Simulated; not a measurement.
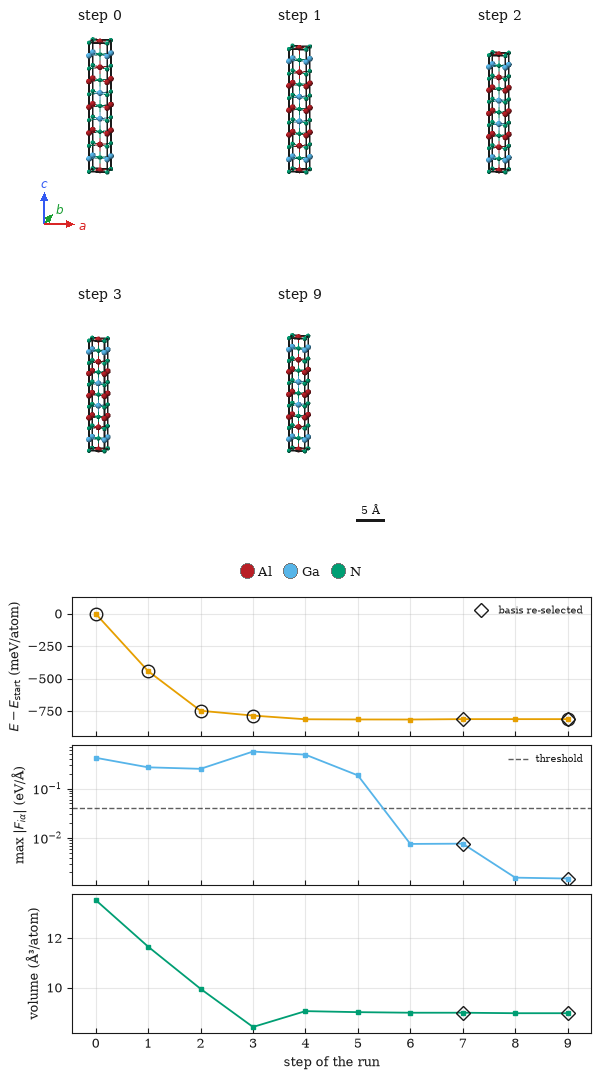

Frames of a relaxation of solid Al₃Ga₂N₅ (a generated structure, set up in I4/mmm) (coarse preliminary run), marked on the history of the run. A ball-and-stick model of the conventional cell (2 times the calculation's cell), seen slightly off an axis. Lengths and directions refer to the drawn axes.

Level of theory: DFT PBE, scalar-relativistic, plane waves, PAW. (plane-wave cutoff 420 eV; k-point mesh 8 × 8 × 8; occupations gaussian; smearing width 0.1 eV; no spin polarisation; cell and atoms relaxed; force threshold 0.04 eV/Å; at most 70 steps)

**What happens along the run?**

Over 7 accepted moves (9 points after the start) the energy falls by 812 meV per atom. The largest force component goes from 0.42 to 0.0015 eV/Å. Pressure: −38.55 GPa at the start and −0.01 GPa at the end. At 2 points the geometry stayed and the basis and grid were re-selected for the new cell (energy shift of 3.0 meV per atom at most each time). The largest moves relative to the cell, 0.043 Å, are those of N atoms. Largest moves by element: N 0.043 Å, Ga 0.022 Å, Al 0.018 Å. The volume changes by −33.8 %, with a = b 3.371 → 2.937 Å (−12.9 %), c 23.833 → 20.796 Å (−12.7 %). Some distances before and after: Al–N 2.383 → 2.019 Å, Al–N 2.383 → 2.077 Å, Ga–N 2.383 → 2.077 Å, Ga–N 2.383 → 2.101 Å. The space group stays I4/mmm (No. 139). Energy changes below include the shifts from bases selected anew. From step 0 to 1: N atoms move most (0.02 Å), volume −13.9 %, energy −442 meV per atom. From step 1 to 2: volume −14.6 %, energy −306 meV per atom. From step 2 to 3: N atoms move most (0.04 Å), volume −15.5 %, energy −37.1 meV per atom. From step 3 to 9: N atoms move most (0.02 Å), volume +6.6 %, energy −27.4 meV per atom.

| step | E − E(0), meV/atom | largest force component, eV/Å | pressure, GPa | volume, Å³/atom | note |
| --- | --- | --- | --- | --- | --- |
| 0 | 0.00 | 0.4209 | -38.55 | 13.538 |  |
| 1 | -442.23 | 0.2695 | -34.52 | 11.656 |  |
| 2 | -747.80 | 0.2511 | -19.24 | 9.954 |  |
| 3 | -784.94 | 0.5626 | 17.99 | 8.412 |  |
| 4 | -813.41 | 0.4862 | -1.65 | 9.052 |  |
| 5 | -814.96 | 0.1850 | -0.61 | 9.011 |  |
| 6 | -815.27 | 0.0076 | -0.02 | 8.988 |  |
| 7 | -812.30 | 0.0076 | -0.52 | 8.988 | same geometry, new basis |
| 8 | -812.41 | 0.0016 | 0.00 | 8.968 |  |
| 9 | -812.34 | 0.0015 | -0.01 | 8.968 | same geometry, new basis |

Cost: the PBE cell relaxation behind this (10 atoms in its input) took 91 s on 4 threads of Intel Xeon at 2.5 GHz (Skylake/Cascade Lake), with a peak memory of 0.68 GiB. Command: `dft run input.yaml --threads 4 --pin off --max-ram 8192MiB --backend cpu --events-out ev --progress --plain --runs-dir out`. The host was shared, and the program was a development build.
